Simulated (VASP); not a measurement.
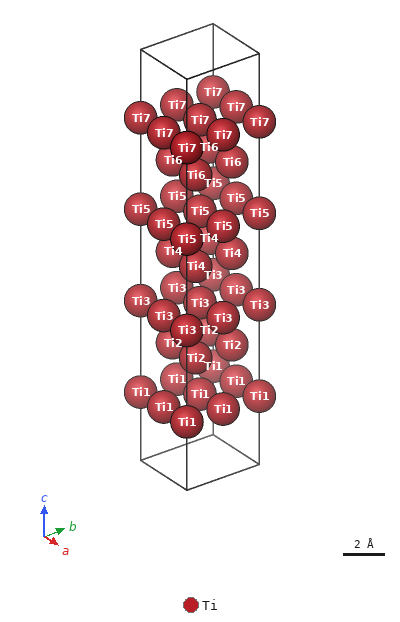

Fig. 1: The structure as given in the input (spheres-only view of the 2 × 2 repeat of the cell, with the vacuum cut short, seen slightly off an axis; atoms are numbered from 1 in the order of the input).

# Workfunction calculation, with input and output: Ti (part 1 of 2)

- system: Ti (slab, 7 atoms in the cell)
- method: Kohn-Sham DFT of a periodic cell, SCAN, VASP PAW PBE potentials, recommended, no spin polarisation (VASP 6.6.1)

The run did not end well.

## INCAR
```
  PREC = Accurate
  ENCUT = 520
  EDIFF = 1E-6
  ISMEAR = -1
  SIGMA = 0.05
  LREAL = False
  LASPH = True
  NELM = 60
  ALGO = Normal
  ISIF = 2
  LWAVE = False
  LCHARG = True
  METAGGA = SCAN
  LMIXTAU = True
  LELF = True
  LVHAR = True
  LVACPOTAV = True
```

## KPOINTS
```
regular mesh
0
Gamma
  12 12 1
```

## POSCAR
```
Ti
1.0
    2.9510000000      0.0000000000      0.0000000000
   -1.4755000000      2.5556409666      0.0000000000
    0.0000000000      0.0000000000     32.0520000000
Ti
7
Direct
    0.0000000000      0.0000000000      0.2807937102
    0.3333333333      0.6666666667      0.3538624735
    0.0000000000      0.0000000000      0.4269312367
    0.3333333333      0.6666666667      0.5000000000
    0.0000000000      0.0000000000      0.5730687633
    0.3333333333      0.6666666667      0.6461375265
    0.0000000000      0.0000000000      0.7192062898
```

Run on 1 thread of Intel Xeon (Sapphire Rapids), 256 GiB of memory available, shared host.

Launched with:
```bash
cat potpaw_PBE.64/Ti_sv/POTCAR > POTCAR
mpirun -np 1 vasp_std > vasp.out
```

## OSZICAR
```
N       E                     dE             d eps       ncg     rms          rms(c)
DAV:   1     0.110194323383E+04    0.11019E+04   -0.46781E+04  2108   0.186E+03
DAV:   2     0.320770597871E+02   -0.10699E+04   -0.10562E+04  1944   0.597E+02
DAV:   3    -0.105806765425E+03   -0.13788E+03   -0.13464E+03  3036   0.189E+02
DAV:   4    -0.138896998693E+03   -0.33090E+02   -0.32747E+02  2936   0.698E+01
DAV:   5    -0.141982719862E+03   -0.30857E+01   -0.30757E+01  3032   0.212E+01    0.272E+01
DAV:   6    -0.203983975257E+03   -0.62001E+02   -0.59581E+02  3002   0.106E+02    0.531E+01
DAV:   7    -0.128964803581E+03    0.75019E+02   -0.95611E+02  2874   0.707E+01    0.212E+01
DAV:   8    -0.125616754309E+03    0.33480E+01   -0.19516E+02  2870   0.504E+01    0.184E+01
DAV:   9    -0.122846471641E+03    0.27703E+01   -0.49323E+01  2704   0.227E+01    0.927E+00
DAV:  10    -0.122969795474E+03   -0.12332E+00   -0.48862E+00  2832   0.829E+00    0.909E+00
DAV:  11    -0.123252111966E+03   -0.28232E+00   -0.52390E-01  2848   0.391E+00    0.971E+00
DAV:  12    -0.123261194220E+03   -0.90823E-02   -0.46866E-02  2664   0.103E+00    0.972E+00
DAV:  13    -0.123161653469E+03    0.99541E-01   -0.25936E-02  2648   0.127E+00    0.953E+00
DAV:  14    -0.118725706295E+03    0.44359E+01   -0.67169E+00  2532   0.181E+01    0.862E+00
DAV:  15    -0.118595155165E+03    0.13055E+00   -0.75697E-01  2784   0.489E+00    0.909E+00
DAV:  16    -0.118128137530E+03    0.46702E+00   -0.35929E-01  2708   0.331E+00    0.100E+01
DAV:  17    -0.116498083905E+03    0.16301E+01   -0.78586E-01  2456   0.584E+00    0.125E+01
DAV:  18    -0.114921579600E+03    0.15765E+01   -0.76822E-01  2354   0.628E+00    0.163E+01
DAV:  19    -0.115216681786E+03   -0.29510E+00   -0.44857E-01  2658   0.397E+00    0.170E+01
DAV:  20    -0.115332178484E+03   -0.11550E+00   -0.10027E-01  2904   0.144E+00    0.177E+01
DAV:  21    -0.115269584811E+03    0.62594E-01   -0.25512E-02  2892   0.106E+00    0.178E+01
DAV:  22    -0.115152997833E+03    0.11659E+00   -0.20186E-02  2428   0.100E+00    0.172E+01
DAV:  23    -0.114775182118E+03    0.37782E+00   -0.66551E-01  2492   0.501E+00    0.132E+01
DAV:  24    -0.114277853550E+03    0.49733E+00   -0.38104E-01  2804   0.273E+00    0.111E+01
DAV:  25    -0.114292737162E+03   -0.14884E-01   -0.26595E-02  2566   0.920E-01    0.109E+01
DAV:  26    -0.114312179103E+03   -0.19442E-01   -0.19764E-03  3124   0.257E-01    0.109E+01
DAV:  27    -0.114313020824E+03   -0.84172E-03   -0.15234E-04  2848   0.723E-02    0.109E+01
DAV:  28    -0.114126367043E+03    0.18665E+00   -0.18243E-01  2700   0.228E+00    0.884E+00
DAV:  29    -0.113482309565E+03    0.64406E+00   -0.70945E-01  2522   0.553E+00    0.518E+00
DAV:  30    -0.113407061576E+03    0.75248E-01   -0.22250E-01  2844   0.264E+00    0.339E+00
DAV:  31    -0.113416551516E+03   -0.94899E-02   -0.18822E-02  2590   0.992E-01    0.318E+00
DAV:  32    -0.113290900154E+03    0.12565E+00   -0.90291E-02  2490   0.262E+00    0.193E+00
DAV:  33    -0.113276573013E+03    0.14327E-01   -0.42062E-02  2742   0.150E+00    0.150E+00
DAV:  34    -0.113342134408E+03   -0.65561E-01   -0.45990E-02  2376   0.167E+00    0.144E+00
DAV:  35    -0.113418624522E+03   -0.76490E-01   -0.12666E-02  2662   0.767E-01    0.147E+00
DAV:  36    -0.113435387911E+03   -0.16763E-01   -0.96878E-04  2704   0.233E-01    0.146E+00
DAV:  37    -0.113535522106E+03   -0.10013E+00   -0.66350E-03  2128   0.741E-01    0.138E+00
DAV:  38    -0.112148079007E+03    0.13874E+01   -0.19933E-01  2052   0.378E+00    0.134E+00
DAV:  39    -0.112377975861E+03   -0.22990E+00   -0.47389E-02  2554   0.161E+00    0.875E-01
DAV:  40    -0.112399454719E+03   -0.21479E-01   -0.22931E-03  2776   0.297E-01    0.891E-01
DAV:  41    -0.112395855592E+03    0.35991E-02   -0.78401E-05  2796   0.488E-02    0.886E-01
DAV:  42    -0.112395849646E+03    0.59460E-05   -0.63656E-06  2114   0.139E-02    0.884E-01
DAV:  43    -0.112401924211E+03   -0.60746E-02   -0.46777E-05  2436   0.604E-02    0.869E-01
DAV:  44    -0.112200020139E+03    0.20190E+00   -0.42462E-03  2132   0.553E-01    0.880E-01
DAV:  45    -0.111777043478E+03    0.42298E+00   -0.14034E-02  2340   0.926E-01    0.730E-01
DAV:  46    -0.111574143617E+03    0.20290E+00   -0.66361E-03  2590   0.641E-01    0.667E-01
DAV:  47    -0.111321054608E+03    0.25309E+00   -0.96724E-03  2508   0.778E-01    0.508E-01
DAV:  48    -0.111125667738E+03    0.19539E+00   -0.83874E-03  2676   0.719E-01    0.457E-01
DAV:  49    -0.111139729632E+03   -0.14062E-01   -0.67605E-04  2614   0.173E-01    0.455E-01
DAV:  50    -0.110897651039E+03    0.24208E+00   -0.25591E-02  1968   0.135E+00    0.425E-01
DAV:  51    -0.110522422226E+03    0.37523E+00   -0.64145E-02  1932   0.205E+00    0.401E-01
DAV:  52    -0.110520312042E+03    0.21102E-02   -0.41212E-03  2556   0.469E-01    0.361E-01
DAV:  53    -0.110517969581E+03    0.23425E-02   -0.33422E-04  2784   0.896E-02    0.366E-01
DAV:  54    -0.110524288575E+03   -0.63190E-02   -0.28036E-05  2644   0.411E-02    0.368E-01
DAV:  55    -0.110044545273E+03    0.47974E+00   -0.23841E-01  1900   0.371E+00    0.498E-01
DAV:  56    -0.110039765968E+03    0.47793E-02   -0.41503E-02  2444   0.140E+00    0.550E-01
DAV:  57    -0.110040251536E+03   -0.48557E-03   -0.26946E-03  2868   0.274E-01    0.560E-01
DAV:  58    -0.110034279674E+03    0.59719E-02   -0.80689E-04  2138   0.217E-01    0.561E-01
DAV:  59    -0.110030839422E+03    0.34403E-02   -0.11681E-04  2172   0.816E-02    0.562E-01
DAV:  60    -0.110032529171E+03   -0.16897E-02   -0.45614E-04  2008   0.162E-01
   1 F= -.11003253E+03 E0= -.10998771E+03  d E =-.896390E-01
```

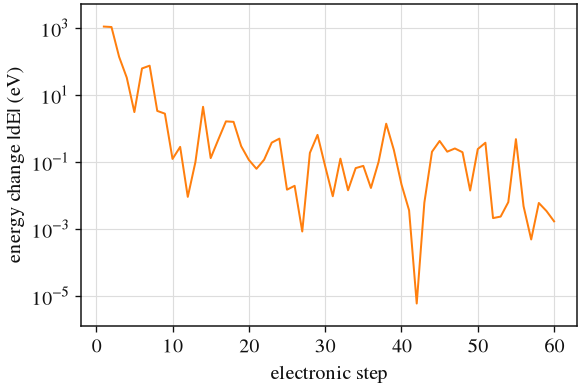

Fig. 2: Convergence of the self-consistent field: energy change |dE| against the electronic step. It takes 60 electronic steps. The density is held fixed in the first few steps, and dE rises again when its update begins.

## Parts of OUTCAR
```
PREC = Accurate
   ENCUT = 520
   EDIFF = 1E-6
   ISMEAR = -1
   LREAL = False
   LASPH = True
   NELM = 60
   ISIF = 2
   METAGGA = SCAN

 ion  position               nearest neighbor table
   1  0.000  0.000  0.281-   2 2.90   2 2.90   2 2.90
   2  0.333  0.667  0.354-   3 2.90   3 2.90   3 2.90   1 2.90   1 2.90   1 2.90
   3  0.000  0.000  0.427-   2 2.90   2 2.90   2 2.90   4 2.90   4 2.90   4 2.90
   4  0.333  0.667  0.500-   3 2.90   5 2.90   3 2.90   5 2.90   3 2.90   5 2.90
   5  0.000  0.000  0.573-   6 2.90   6 2.90   6 2.90   4 2.90   4 2.90   4 2.90
   6  0.333  0.667  0.646-   5 2.90   5 2.90   5 2.90   7 2.90   7 2.90   7 2.90
   7  0.000  0.000  0.719-   6 2.90   6 2.90   6 2.90

  LATTYP: Found a hexagonal cell.
 ALAT       =     2.9510000000
 C/A-ratio  =    10.8614029143

  Lattice vectors:

 A1 = (   2.9510000000,   0.0000000000,   0.0000000000)
 A2 = (  -1.4755000000,   2.5556409666,   0.0000000000)
 A3 = (   0.0000000000,   0.0000000000,  32.0520000000)

Analysis of symmetry for initial positions (statically):
=====================================================================
 Subroutine PRICEL returns:
 Original cell was already a primitive cell.

 Routine SETGRP: Setting up the symmetry group for a
 hexagonal supercell.

 Subroutine GETGRP returns: Found 12 space group operations
 (whereof 12 operations were pure point group operations)
 out of a pool of 24 trial point group operations.

The static configuration has the point symmetry D_3h.

Analysis of symmetry for dynamics (positions and initial velocities):
=====================================================================
 Subroutine PRICEL returns:
 Original cell was already a primitive cell.

 Routine SETGRP: Setting up the symmetry group for a
 hexagonal supercell.

 Subroutine GETGRP returns: Found 12 space group operations
 (whereof 12 operations were pure point group operations)
 out of a pool of 24 trial point group operations.

The dynamic configuration has the point symmetry D_3h.

 Subroutine INISYM returns: Found 12 space group operations
 (whereof 12 operations are pure point group operations),
 and found     1 'primitive' translations

----------------------------------------------------------------------------------------

                                     Primitive cell

  volume of cell :     241.7265

  direct lattice vectors                    reciprocal lattice vectors
     2.951000000  0.000000000  0.000000000     0.338868180  0.195645635  0.000000000
    -1.475500000  2.555640967  0.000000000     0.000000000  0.391291270  0.000000000
     0.000000000  0.000000000 32.052000000     0.000000000  0.000000000  0.031199301

  length of vectors
     2.951000000  2.951000000 32.052000000     0.391291270  0.391291270  0.031199301

  position of ions in fractional coordinates (direct lattice)
     0.000000000  0.000000000  0.280793710
     0.333333333  0.666666667  0.353862474
     0.000000000  0.000000000  0.426931237
     0.333333333  0.666666667  0.500000000
     0.000000000  0.000000000  0.573068763
     0.333333333  0.666666667  0.646137526
     0.000000000  0.000000000  0.719206290

  ion indices of the primitive-cell ions
   primitive index   ion index
                 1           1
                 2           2
                 3           3
                 4           4
                 5           5
                 6           6
                 7           7

----------------------------------------------------------------------------------------

 KPOINTS: regular mesh

Automatic generation of k-mesh.
 Grid dimensions read from file:
 generate k-points for:   12   12    1

 Generating k-lattice:

  Cartesian coordinates                     Fractional coordinates (reciprocal lattice)
     0.028239015  0.016303803  0.000000000     0.083333333  0.000000000  0.000000000
     0.000000000  0.032607606  0.000000000     0.000000000  0.083333333  0.000000000
     0.000000000  0.000000000  0.031199301     0.000000000  0.000000000  1.000000000

  Length of vectors
     0.032607606  0.032607606  0.031199301

  Shift w.r.t. Gamma in fractional coordinates (k-lattice)
     0.000000000  0.000000000  0.000000000

 Subroutine IBZKPT returns following result:
 ===========================================

 Found     19 irreducible k-points:

 Following reciprocal coordinates:
            Coordinates               Weight
  0.000000  0.000000  0.000000      1.000000
  0.083333  0.000000  0.000000      6.000000
  0.166667  0.000000  0.000000      6.000000
  0.250000  0.000000  0.000000      6.000000
  0.333333  0.000000  0.000000      6.000000
  0.416667  0.000000  0.000000      6.000000
  0.500000  0.000000  0.000000      3.000000
  0.083333  0.083333  0.000000      6.000000
  0.166667  0.083333  0.000000     12.000000
  0.250000  0.083333  0.000000     12.000000
  0.333333  0.083333  0.000000     12.000000
  0.416667  0.083333  0.000000     12.000000
  0.166667  0.166667  0.000000      6.000000
  0.250000  0.166667  0.000000     12.000000
  0.333333  0.166667  0.000000     12.000000
  0.416667  0.166667  0.000000      6.000000
  0.250000  0.250000  0.000000      6.000000
  0.333333  0.250000  0.000000     12.000000
  0.333333  0.333333  0.000000      2.000000
   k-points           NKPTS =     19   k-points in BZ     NKDIM =     19   number of bands    NBANDS=     50
   number of dos      NEDOS =    301   number of ions     NIONS =      7
   total plane-waves  NPLWV = 138240
   dimension x,y,z NGX =    24 NGY =   24 NGZ =  240
   dimension x,y,z NGXF=    48 NGYF=   48 NGZF=  480
   ions per type =               7
   NGX,Y,Z   is equivalent  to a cutoff of  13.52, 13.52, 12.45 a.u.
   NGXF,Y,Z  is equivalent  to a cutoff of  27.04, 27.04, 24.90 a.u.
 SYSTEM =  unknown system
   PREC   = accura    normal or accurate (medium, high low for compatibility)
   ISTART =      0    job   : 0-new  1-cont  2-samecut
   ICHARG =      2    charge: 1-file 2-atom 10-const
   ISPIN  =      1    spin polarized calculation?
   LNONCOLLINEAR =      F non collinear calculations
   LSORBIT =      F    spin-orbit coupling
   LASPH  =      T    aspherical Exc in radial PAW
   ENCUT  =  520.0 eV  38.22 Ry    6.18 a.u.   5.49  5.49 59.60*2*pi/ulx,y,z
   NELM   =     60;   NELMIN=  2; NELMDL= -5     # of ELM steps
   EDIFF  = 0.1E-05   stopping-criterion for ELM
   LREAL  =      F    real-space projection
   EDIFFG = 0.1E-04   stopping-criterion for IOM
   NSW    =      0    number of steps for IOM
   IBRION =     -1    ionic relax: 0-MD 1-quasi-New 2-CG
   NFREE  =      0    steps in history (QN), initial steepest desc. (CG)
   ISIF   =      2    stress and relaxation
   ISYM   =      2    0-nonsym 1-usesym 2-fastsym
   POTIM  = 0.5000    time-step for ionic-motion
   TEBEG  =    0.0;   TEEND  =   0.0 temperature during run
   PSTRESS=    0.0 pullay stress
   NELECT =      84.0000    total number of electrons
   NUPDOWN=      -1.0000    fix difference up-down
   EMIN   =  10.00;   EMAX   =-10.00  energy-range for DOS
   EFERMI =   0.00;   METHOD = LEGACY
   ISMEAR =    -1;   SIGMA  =   0.05  broadening in eV -4-tet -1-fermi 0-gaus
   EFERMI_NEDOS =   21; number of points for ismear=-14 and -15
   IALGO  =     38    algorithm
   IMIX   =      4    mixing-type and parameters
     AMIX     =   0.40;   BMIX     =  1.00
     AMIX_MAG =   1.60;   BMIX_MAG =  1.00
  volume/ion in A,a.u.               =      34.53       233.04
  Fermi-wavevector in a.u.,A,eV,Ry     =   1.150959  2.174997 18.023729  1.324707
  Thomas-Fermi vector in A             =   2.287620
   LORBIT       =      0    0 simple, 1 ext, 2 COOP (PROOUT), +10 PAW based schemes
   METAGGA = SCAN    functional components
   LHFCALC =     F    Hartree Fock is set to
   AEXX    =    0.0000 exact exchange contribution
   IVDW    =     0    specifies the selected vdW correction
   LEPSILON=     F    determine dielectric tensor
   LRPA    =     F    only Hartree local field effects (RPA)
 non-spin polarized calculation
  energy-cutoff  :      520.00
  volume of cell :      241.73
 maximum number of plane-waves:      6623
 NGX is ok and might be reduce to    24
   NGX = 11   NGY = 11   NGZ =119

 number of electron      83.9999990 magnetization
```

Time and hardware: the VASP run behind this lasted 49 min of wall time on one MPI rank of Intel Xeon Platinum 8488C (Sapphire Rapids). The machine was shared with other jobs, which can slow a run.
